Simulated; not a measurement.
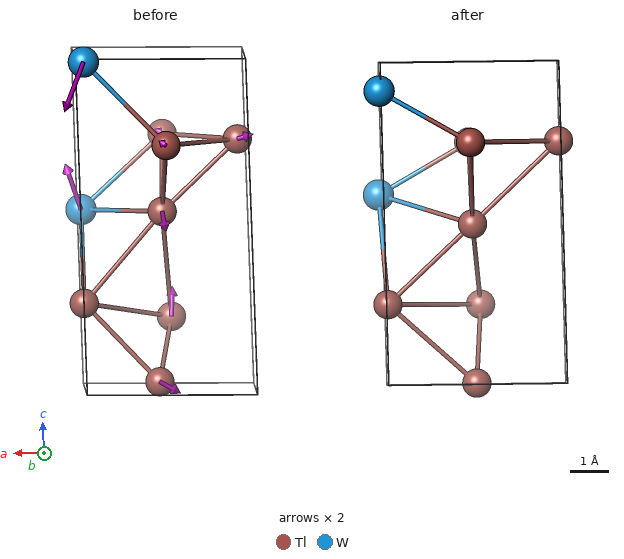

The structure of crystalline Tl$_{3}$W (built on the Cu3Au (L1_2)_221 type) (coarse preliminary run) before (left) and after (right) a relaxation, at one scale. The purple arrows give the displacements (the part carried along by the change of the cell is left out), magnified 2 times.

The picture is a ball-and-stick view of the cell of the calculation, reduced to other axes, seen from a free direction. Lengths and directions refer to the drawn axes.

Computed with DFT PBE, scalar-relativistic, plane waves, PAW. Settings: plane-wave cutoff 420 eV; k-point mesh 6 × 6 × 4; occupations gaussian; smearing width 0.1 eV; no spin polarisation; cell and atoms relaxed; force threshold 0.015 eV/Å; at most 120 steps.

> Describe what moved and what it gained.

The run was cut off at its time limit before the relaxation converged, so the last structure is only a point on the way. Over 5 geometry steps the energy falls by 2.493 eV per cell of the calculation. Largest force component: 2.3 eV/Å at the start, 0.7 eV/Å at the end. The pressure goes from 3.56 to 3.63 GPa. The largest move relative to the cell is that of a W atom, 0.73 Å along [2 0 −3]. By element the largest moves are W 0.73 Å, Tl 0.42 Å. The drawn cell changes as follows: a 4.558 → 4.783 Å (+5.0 %), b 4.641 → 4.817 Å (+3.8 %), c 9.021 → 8.734 Å (−3.2 %), α 89.3° → 81.3°, β 87.9° → 88.8°, γ 89.7° → 88.4°; the volume changes by +4.3 %. Near-neighbour distances that change, for instance: W–W 4.266 → 2.786 Å, Tl–W 2.862 → 3.901 Å, Tl–W 3.393 → 4.278 Å, Tl–Tl 3.755 → 2.932 Å. New near contacts form: W–W (4.27 → 2.79 Å). The space group stays P1 (No. 1).

Timing: the PBE cell relaxation behind this (8 atoms in its input) was stopped at its time limit after 7.8 min of wall time on one thread of Arm Neoverse V2, with a peak memory of 0.88 GiB. The command was `dft run input.yaml --threads 1 --pin off --max-ram 2560MiB --backend cpu --events-out ev --progress --plain --runs-dir out`. The host was shared, so the time is rough. The program was a development build.
